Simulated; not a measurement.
**Molecular dynamics, with input and output: CH₂FNSi (part 1 of 3)**

- system: CH₂FNSi
- method: UKS PBE0-D4/cc-pVDZ

It belongs to a series of runs on one base structure; here: dynamics from the highest image of the converged band. Figures and captions count atoms from 1; the log counts them from 0 in places.

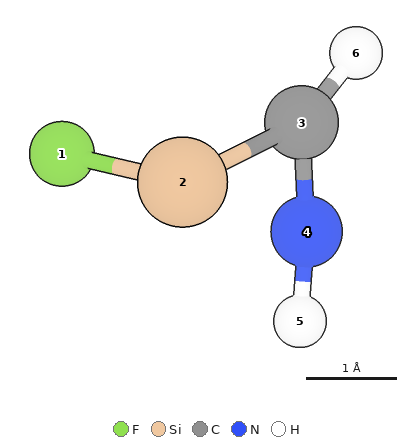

The starting structure (ball-and-stick view, seen at a tilt; atoms are numbered from 1 in the order of the input). Bond lengths as drawn: C–H 1.11 Å, C–N 1.27 Å, C–Si 1.90 Å, F–Si 1.68 Å and H–N 1.00 Å.

### The input
```yaml
crystal:
  periodic: [false, false, false]
  atoms:
    - { symbol: F, position_ang: [2.075692, -0.463512, -0.275123] }
    - { symbol: Si, position_ang: [0.921122, 0.590499, -0.891017] }
    - { symbol: C, position_ang: [-0.299739, 0.497373, 0.5664] }
    - { symbol: "N", position_ang: [-0.838559, -0.408666, -0.138466] }
    - { symbol: H, position_ang: [-1.125912, -1.014997, -0.882905] }
    - { symbol: H, position_ang: [-0.690503, 0.735304, 1.575012] }
magnetization:
  spin_polarized: true
basis:
  gaussian: { orbitals: cc-pVDZ }
hamiltonian:
  xc: pbe0
  dispersion: d4
md:
  timestep: 0.5
  n_steps: 200
  ensemble: nve
  temperature: 300.0
  initial_velocities: maxwell_boltzmann
  seed: 7041
```

Launch command:
```bash
dft run input.yaml --threads 2 --pin off --max-ram 3072MiB --backend cpu --events-out ev --progress --plain --runs-dir out
```

### The program's output
```
Engine: dft, x86_64-unknown-linux-gnu
Functional definition: PBE0
  parameter a = 0.25
  parameter kappa = 0.804
  parameter beta = 0.06672455060314922
  exchange = (1 - a)*pbe_x(kappa = kappa, mu = beta*pi^2/3) + a*exact_x
  correlation = pbe_c(beta = beta)
752 factors; integrals over basis functions are off by at most 2.4e-4 eV
mean field evaluation 1: about -13139.2619 eV, gradient 3.3e1 eV
mean field evaluation 2: about -13130.9343 eV, gradient 5.4e1 eV
mean field evaluation 4: about -13143.5814 eV, gradient 3.5e0 eV
mean field evaluation 8: about -13143.6672 eV, gradient 6.3e-2 eV
mean field evaluation 16: about -13143.6672 eV, gradient 3.9e-5 eV
mean field -13143.66718071 eV, -483.0208597934 hartree, gradient 3.9e-5 eV, S^2 0.000000; 0 other end points of the search recorded, 0 dependent functions left out
the calculation of the forces begins
reference -13143.66720169 eV, -483.0208605646 hartree; 19, 19 occupied and 51, 51 virtual orbitals, 752 factors
md step     0: t =     0.00 fs  T =   300.0 K  F+E_penalty+E_count = -13143.76242812 eV  E_kin = 0.155112 eV  conserved = -13143.60731612 eV  (31 SCF iters)
these checks for a lower state are left out or cut short: starts, cluster_reference, orbital_swaps, neighbouring_geometries, increment
752 factors; integrals over basis functions are off by at most 2.4e-4 eV
mean field -13143.66432603 eV, -483.0207548860 hartree, gradient 2.7e-5 eV, S^2 0.000000; 0 other end points of the search recorded, 0 dependent functions left out
the calculation of the forces begins
reference -13143.66434696 eV, -483.0207556550 hartree; 19, 19 occupied and 51, 51 virtual orbitals, 752 factors
md step     1: t =     0.50 fs  T =   294.6 K  F+E_penalty+E_count = -13143.75955013 eV  E_kin = 0.152300 eV  conserved = -13143.60725037 eV  (30 SCF iters)
[... from here on the SCF iterations and repeated set-up lines of each step are left out, up to the last step ...]
md step     2: t =     1.00 fs  T =   279.7 K  F+E_penalty+E_count = -13143.75172099 eV  E_kin = 0.144623 eV  conserved = -13143.60709760 eV  (30 SCF iters)
md step     3: t =     1.50 fs  T =   259.9 K  F+E_penalty+E_count = -13143.74129314 eV  E_kin = 0.134375 eV  conserved = -13143.60691773 eV  (31 SCF iters)
md step     4: t =     2.00 fs  T =   240.4 K  F+E_penalty+E_count = -13143.73105759 eV  E_kin = 0.124282 eV  conserved = -13143.60677528 eV  (31 SCF iters)
md step     5: t =     2.50 fs  T =   225.4 K  F+E_penalty+E_count = -13143.72324452 eV  E_kin = 0.116533 eV  conserved = -13143.60671115 eV  (31 SCF iters)
md step     6: t =     3.00 fs  T =   216.9 K  F+E_penalty+E_count = -13143.71888198 eV  E_kin = 0.112154 eV  conserved = -13143.60672785 eV  (31 SCF iters)
md step     7: t =     3.50 fs  T =   214.6 K  F+E_penalty+E_count = -13143.71774065 eV  E_kin = 0.110944 eV  conserved = -13143.60679665 eV  (31 SCF iters)
md step     8: t =     4.00 fs  T =   216.4 K  F+E_penalty+E_count = -13143.71876296 eV  E_kin = 0.111883 eV  conserved = -13143.60687966 eV  (30 SCF iters)
md step     9: t =     4.50 fs  T =   219.9 K  F+E_penalty+E_count = -13143.72065058 eV  E_kin = 0.113702 eV  conserved = -13143.60694891 eV  (30 SCF iters)
md step    10: t =     5.00 fs  T =   223.1 K  F+E_penalty+E_count = -13143.72231767 eV  E_kin = 0.115326 eV  conserved = -13143.60699137 eV  (30 SCF iters)
md step    11: t =     5.50 fs  T =   224.6 K  F+E_penalty+E_count = -13143.72311962 eV  E_kin = 0.116118 eV  conserved = -13143.60700210 eV  (30 SCF iters)
md step    12: t =     6.00 fs  T =   224.3 K  F+E_penalty+E_count = -13143.72294430 eV  E_kin = 0.115968 eV  conserved = -13143.60697629 eV  (30 SCF iters)
md step    13: t =     6.50 fs  T =   223.1 K  F+E_penalty+E_count = -13143.72227978 eV  E_kin = 0.115371 eV  conserved = -13143.60690866 eV  (30 SCF iters)
md step    14: t =     7.00 fs  T =   223.3 K  F+E_penalty+E_count = -13143.72226859 eV  E_kin = 0.115467 eV  conserved = -13143.60680141 eV  (31 SCF iters)
md step    15: t =     7.50 fs  T =   228.2 K  F+E_penalty+E_count = -13143.72464086 eV  E_kin = 0.117968 eV  conserved = -13143.60667283 eV  (30 SCF iters)
md step    16: t =     8.00 fs  T =   241.5 K  F+E_penalty+E_count = -13143.73141218 eV  E_kin = 0.124856 eV  conserved = -13143.60655580 eV  (36 SCF iters)
md step    17: t =     8.50 fs  T =   266.7 K  F+E_penalty+E_count = -13143.74437940 eV  E_kin = 0.137897 eV  conserved = -13143.60648267 eV  (36 SCF iters)
md step    18: t =     9.00 fs  T =   305.9 K  F+E_penalty+E_count = -13143.76463787 eV  E_kin = 0.158171 eV  conserved = -13143.60646676 eV  (35 SCF iters)
md step    19: t =     9.50 fs  T =   359.5 K  F+E_penalty+E_count = -13143.79238541 eV  E_kin = 0.185887 eV  conserved = -13143.60649839 eV  (32 SCF iters)
md step    20: t =    10.00 fs  T =   426.5 K  F+E_penalty+E_count = -13143.82708552 eV  E_kin = 0.220530 eV  conserved = -13143.60655532 eV  (35 SCF iters)
md step    21: t =    10.50 fs  T =   505.2 K  F+E_penalty+E_count = -13143.86782894 eV  E_kin = 0.261209 eV  conserved = -13143.60661975 eV  (34 SCF iters)
md step    22: t =    11.00 fs  T =   593.7 K  F+E_penalty+E_count = -13143.91366426 eV  E_kin = 0.306982 eV  conserved = -13143.60668247 eV  (34 SCF iters, 3 dispersion substeps)
md step    23: t =    11.50 fs  T =   690.6 K  F+E_penalty+E_count = -13143.96381470 eV  E_kin = 0.357076 eV  conserved = -13143.60673831 eV  (34 SCF iters, 3 dispersion substeps)
md step    24: t =    12.00 fs  T =   795.0 K  F+E_penalty+E_count = -13144.01781954 eV  E_kin = 0.411036 eV  conserved = -13143.60678341 eV  (35 SCF iters, 3 dispersion substeps)
md step    25: t =    12.50 fs  T =   906.7 K  F+E_penalty+E_count = -13144.07561532 eV  E_kin = 0.468795 eV  conserved = -13143.60682059 eV  (35 SCF iters, 3 dispersion substeps)
md step    26: t =    13.00 fs  T =  1026.3 K  F+E_penalty+E_count = -13144.13748173 eV  E_kin = 0.530618 eV  conserved = -13143.60686371 eV  (34 SCF iters, 3 dispersion substeps)
md step    27: t =    13.50 fs  T =  1154.4 K  F+E_penalty+E_count = -13144.20378416 eV  E_kin = 0.596847 eV  conserved = -13143.60693704 eV  (33 SCF iters, 3 dispersion substeps)
md step    28: t =    14.00 fs  T =  1291.0 K  F+E_penalty+E_count = -13144.27454075 eV  E_kin = 0.667473 eV  conserved = -13143.60706746 eV  (33 SCF iters, 3 dispersion substeps)
md step    29: t =    14.50 fs  T =  1434.5 K  F+E_penalty+E_count = -13144.34894703 eV  E_kin = 0.741673 eV  conserved = -13143.60727391 eV  (34 SCF iters, 3 dispersion substeps)
md step    30: t =    15.00 fs  T =  1581.1 K  F+E_penalty+E_count = -13144.42502576 eV  E_kin = 0.817466 eV  conserved = -13143.60755966 eV  (34 SCF iters, 3 dispersion substeps)
md step    31: t =    15.50 fs  T =  1724.5 K  F+E_penalty+E_count = -13144.49953309 eV  E_kin = 0.891625 eV  conserved = -13143.60790801 eV  (34 SCF iters, 3 dispersion substeps)
md step    32: t =    16.00 fs  T =  1856.5 K  F+E_penalty+E_count = -13144.56818969 eV  E_kin = 0.959908 eV  conserved = -13143.60828195 eV  (34 SCF iters, 3 dispersion substeps)
md step    33: t =    16.50 fs  T =  1968.1 K  F+E_penalty+E_count = -13144.62623809 eV  E_kin = 1.017610 eV  conserved = -13143.60862856 eV  (33 SCF iters, 3 dispersion substeps)
md step    34: t =    17.00 fs  T =  2050.8 K  F+E_penalty+E_count = -13144.66925137 eV  E_kin = 1.060362 eV  conserved = -13143.60888926 eV  (32 SCF iters, 3 dispersion substeps)
md step    35: t =    17.50 fs  T =  2098.5 K  F+E_penalty+E_count = -13144.69401790 eV  E_kin = 1.085000 eV  conserved = -13143.60901786 eV  (33 SCF iters, 3 dispersion substeps)
md step    36: t =    18.00 fs  T =  2108.6 K  F+E_penalty+E_count = -13144.69921652 eV  E_kin = 1.090214 eV  conserved = -13143.60900240 eV  (36 SCF iters, 3 dispersion substeps)
md step    37: t =    18.50 fs  T =  2082.4 K  F+E_penalty+E_count = -13144.68555757 eV  E_kin = 1.076679 eV  conserved = -13143.60887844 eV  (35 SCF iters, 3 dispersion substeps)
md step    38: t =    19.00 fs  T =  2024.0 K  F+E_penalty+E_count = -13144.65521611 eV  E_kin = 1.046499 eV  conserved = -13143.60871668 eV  (31 SCF iters, 3 dispersion substeps)
md step    39: t =    19.50 fs  T =  1938.3 K  F+E_penalty+E_count = -13144.61074946 eV  E_kin = 1.002163 eV  conserved = -13143.60858695 eV  (36 SCF iters, 3 dispersion substeps)
md step    40: t =    20.00 fs  T =  1828.8 K  F+E_penalty+E_count = -13144.55405781 eV  E_kin = 0.945542 eV  conserved = -13143.60851534 eV  (35 SCF iters, 3 dispersion substeps)
md step    41: t =    20.50 fs  T =  1697.2 K  F+E_penalty+E_count = -13144.48600912 eV  E_kin = 0.877539 eV  conserved = -13143.60847038 eV  (36 SCF iters, 3 dispersion substeps)
md step    42: t =    21.00 fs  T =  1544.5 K  F+E_penalty+E_count = -13144.40693584 eV  E_kin = 0.798548 eV  conserved = -13143.60838742 eV  (35 SCF iters, 3 dispersion substeps)
md step    43: t =    21.50 fs  T =  1372.1 K  F+E_penalty+E_count = -13144.31765204 eV  E_kin = 0.709442 eV  conserved = -13143.60821015 eV  (35 SCF iters, 3 dispersion substeps)
md step    44: t =    22.00 fs  T =  1184.6 K  F+E_penalty+E_count = -13144.22038272 eV  E_kin = 0.612466 eV  conserved = -13143.60791682 eV  (36 SCF iters, 3 dispersion substeps)
md step    45: t =    22.50 fs  T =   989.6 K  F+E_penalty+E_count = -13144.11918954 eV  E_kin = 0.511667 eV  conserved = -13143.60752210 eV  (35 SCF iters, 3 dispersion substeps)
md step    46: t =    23.00 fs  T =   798.3 K  F+E_penalty+E_count = -13144.01983893 eV  E_kin = 0.412776 eV  conserved = -13143.60706285 eV  (36 SCF iters, 3 dispersion substeps)
md step    47: t =    23.50 fs  T =   624.1 K  F+E_penalty+E_count = -13143.92928273 eV  E_kin = 0.322696 eV  conserved = -13143.60658671 eV  (35 SCF iters, 3 dispersion substeps)
md step    48: t =    24.00 fs  T =   481.1 K  F+E_penalty+E_count = -13143.85490133 eV  E_kin = 0.248750 eV  conserved = -13143.60615150 eV  (36 SCF iters, 3 dispersion substeps)
md step    49: t =    24.50 fs  T =   382.4 K  F+E_penalty+E_count = -13143.80354004 eV  E_kin = 0.197715 eV  conserved = -13143.60582516 eV  (36 SCF iters, 3 dispersion substeps)
md step    50: t =    25.00 fs  T =   337.9 K  F+E_penalty+E_count = -13143.78037081 eV  E_kin = 0.174695 eV  conserved = -13143.60567575 eV  (30 SCF iters, 3 dispersion substeps)
md step    51: t =    25.50 fs  T =   352.0 K  F+E_penalty+E_count = -13143.78777010 eV  E_kin = 0.182021 eV  conserved = -13143.60574866 eV  (29 SCF iters, 3 dispersion substeps)
md step    52: t =    26.00 fs  T =   422.7 K  F+E_penalty+E_count = -13143.82458578 eV  E_kin = 0.218542 eV  conserved = -13143.60604400 eV  (29 SCF iters, 3 dispersion substeps)
md step    53: t =    26.50 fs  T =   540.8 K  F+E_penalty+E_count = -13143.88614900 eV  E_kin = 0.279638 eV  conserved = -13143.60651057 eV  (36 SCF iters, 3 dispersion substeps)
md step    54: t =    27.00 fs  T =   692.5 K  F+E_penalty+E_count = -13143.96511593 eV  E_kin = 0.358054 eV  conserved = -13143.60706187 eV  (35 SCF iters, 3 dispersion substeps)
md step    55: t =    27.50 fs  T =   861.2 K  F+E_penalty+E_count = -13144.05287548 eV  E_kin = 0.445271 eV  conserved = -13143.60760428 eV  (35 SCF iters, 3 dispersion substeps)
md step    56: t =    28.00 fs  T =  1030.9 K  F+E_penalty+E_count = -13144.14107624 eV  E_kin = 0.533017 eV  conserved = -13143.60805918 eV  (31 SCF iters, 3 dispersion substeps)
md step    57: t =    28.50 fs  T =  1188.5 K  F+E_penalty+E_count = -13144.22288868 eV  E_kin = 0.614512 eV  conserved = -13143.60837651 eV  (35 SCF iters, 3 dispersion substeps)
md step    58: t =    29.00 fs  T =  1325.3 K  F+E_penalty+E_count = -13144.29377298 eV  E_kin = 0.685232 eV  conserved = -13143.60854127 eV  (36 SCF iters, 3 dispersion substeps)
md step    59: t =    29.50 fs  T =  1437.2 K  F+E_penalty+E_count = -13144.35165079 eV  E_kin = 0.743075 eV  conserved = -13143.60857573 eV  (35 SCF iters, 3 dispersion substeps)
md step    60: t =    30.00 fs  T =  1524.0 K  F+E_penalty+E_count = -13144.39647631 eV  E_kin = 0.787944 eV  conserved = -13143.60853199 eV  (35 SCF iters, 3 dispersion substeps)
md step    61: t =    30.50 fs  T =  1587.7 K  F+E_penalty+E_count = -13144.42936212 eV  E_kin = 0.820893 eV  conserved = -13143.60846928 eV  (35 SCF iters, 3 dispersion substeps)
md step    62: t =    31.00 fs  T =  1630.8 K  F+E_penalty+E_count = -13144.45161990 eV  E_kin = 0.843195 eV  conserved = -13143.60842506 eV  (35 SCF iters, 3 dispersion substeps)
md step    63: t =    31.50 fs  T =  1655.1 K  F+E_penalty+E_count = -13144.46414491 eV  E_kin = 0.855745 eV  conserved = -13143.60839981 eV  (34 SCF iters, 3 dispersion substeps)
md step    64: t =    32.00 fs  T =  1661.4 K  F+E_penalty+E_count = -13144.46737301 eV  E_kin = 0.859008 eV  conserved = -13143.60836542 eV  (35 SCF iters, 3 dispersion substeps)
md step    65: t =    32.50 fs  T =  1650.6 K  F+E_penalty+E_count = -13144.46169014 eV  E_kin = 0.853402 eV  conserved = -13143.60828858 eV  (34 SCF iters, 3 dispersion substeps)
md step    66: t =    33.00 fs  T =  1624.2 K  F+E_penalty+E_count = -13144.44793703 eV  E_kin = 0.839783 eV  conserved = -13143.60815413 eV  (34 SCF iters, 3 dispersion substeps)
md step    67: t =    33.50 fs  T =  1585.4 K  F+E_penalty+E_count = -13144.42766507 eV  E_kin = 0.819693 eV  conserved = -13143.60797177 eV  (35 SCF iters, 3 dispersion substeps)
md step    68: t =    34.00 fs  T =  1538.1 K  F+E_penalty+E_count = -13144.40302316 eV  E_kin = 0.795255 eV  conserved = -13143.60776847 eV  (35 SCF iters, 3 dispersion substeps)
md step    69: t =    34.50 fs  T =  1486.9 K  F+E_penalty+E_count = -13144.37637484 eV  E_kin = 0.768798 eV  conserved = -13143.60757652 eV  (34 SCF iters, 3 dispersion substeps)
md step    70: t =    35.00 fs  T =  1435.9 K  F+E_penalty+E_count = -13144.34983795 eV  E_kin = 0.742418 eV  conserved = -13143.60742031 eV  (34 SCF iters, 3 dispersion substeps)
md step    71: t =    35.50 fs  T =  1387.9 K  F+E_penalty+E_count = -13144.32493530 eV  E_kin = 0.717624 eV  conserved = -13143.60731086 eV  (35 SCF iters, 3 dispersion substeps)
md step    72: t =    36.00 fs  T =  1344.6 K  F+E_penalty+E_count = -13144.30245108 eV  E_kin = 0.695204 eV  conserved = -13143.60724677 eV  (34 SCF iters, 3 dispersion substeps)
md step    73: t =    36.50 fs  T =  1306.0 K  F+E_penalty+E_count = -13144.28248573 eV  E_kin = 0.675266 eV  conserved = -13143.60721934 eV  (35 SCF iters, 3 dispersion substeps)
md step    74: t =    37.00 fs  T =  1271.5 K  F+E_penalty+E_count = -13144.26462614 eV  E_kin = 0.657407 eV  conserved = -13143.60721961 eV  (31 SCF iters, 3 dispersion substeps)
md step    75: t =    37.50 fs  T =  1239.5 K  F+E_penalty+E_count = -13144.24811814 eV  E_kin = 0.640875 eV  conserved = -13143.60724336 eV  (35 SCF iters, 3 dispersion substeps)
md step    76: t =    38.00 fs  T =  1208.2 K  F+E_penalty+E_count = -13144.23196015 eV  E_kin = 0.624670 eV  conserved = -13143.60729026 eV  (34 SCF iters, 3 dispersion substeps)
md step    77: t =    38.50 fs  T =  1175.1 K  F+E_penalty+E_count = -13144.21492800 eV  E_kin = 0.607571 eV  conserved = -13143.60735654 eV  (34 SCF iters, 3 dispersion substeps)
md step    78: t =    39.00 fs  T =  1137.6 K  F+E_penalty+E_count = -13144.19563045 eV  E_kin = 0.588202 eV  conserved = -13143.60742841 eV  (34 SCF iters, 3 dispersion substeps)
md step    79: t =    39.50 fs  T =  1093.2 K  F+E_penalty+E_count = -13144.17269650 eV  E_kin = 0.565214 eV  conserved = -13143.60748274 eV  (34 SCF iters, 3 dispersion substeps)
md step    80: t =    40.00 fs  T =  1039.8 K  F+E_penalty+E_count = -13144.14509763 eV  E_kin = 0.537602 eV  conserved = -13143.60749568 eV  (35 SCF iters, 3 dispersion substeps)
md step    81: t =    40.50 fs  T =   976.8 K  F+E_penalty+E_count = -13144.11248536 eV  E_kin = 0.505031 eV  conserved = -13143.60745387 eV  (34 SCF iters, 3 dispersion substeps)
md step    82: t =    41.00 fs  T =   905.2 K  F+E_penalty+E_count = -13144.07538009 eV  E_kin = 0.468019 eV  conserved = -13143.60736085 eV  (34 SCF iters, 3 dispersion substeps)
md step    83: t =    41.50 fs  T =   827.6 K  F+E_penalty+E_count = -13144.03511933 eV  E_kin = 0.427886 eV  conserved = -13143.60723346 eV  (34 SCF iters, 3 dispersion substeps)
md step    84: t =    42.00 fs  T =   747.5 K  F+E_penalty+E_count = -13143.99360429 eV  E_kin = 0.386511 eV  conserved = -13143.60709346 eV  (35 SCF iters, 3 dispersion substeps)
md step    85: t =    42.50 fs  T =   669.2 K  F+E_penalty+E_count = -13143.95296811 eV  E_kin = 0.346009 eV  conserved = -13143.60695878 eV  (34 SCF iters, 3 dispersion substeps)
md step    86: t =    43.00 fs  T =   596.6 K  F+E_penalty+E_count = -13143.91529495 eV  E_kin = 0.308456 eV  conserved = -13143.60683864 eV  (35 SCF iters, 3 dispersion substeps)
md step    87: t =    43.50 fs  T =   533.3 K  F+E_penalty+E_count = -13143.88246609 eV  E_kin = 0.275733 eV  conserved = -13143.60673332 eV  (34 SCF iters, 3 dispersion substeps)
md step    88: t =    44.00 fs  T =   482.6 K  F+E_penalty+E_count = -13143.85614384 eV  E_kin = 0.249507 eV  conserved = -13143.60663707 eV  (34 SCF iters, 3 dispersion substeps)
```

Time and hardware: the PBE0-D4/cc-pVDZ dynamics run behind this (6 atoms in its input) took 4.5 min of wall time on 2 threads of Intel Xeon Platinum 8488C (Sapphire Rapids), with a peak memory of 0.18 GiB. The host was shared, so the time is rough. The program was a development build.
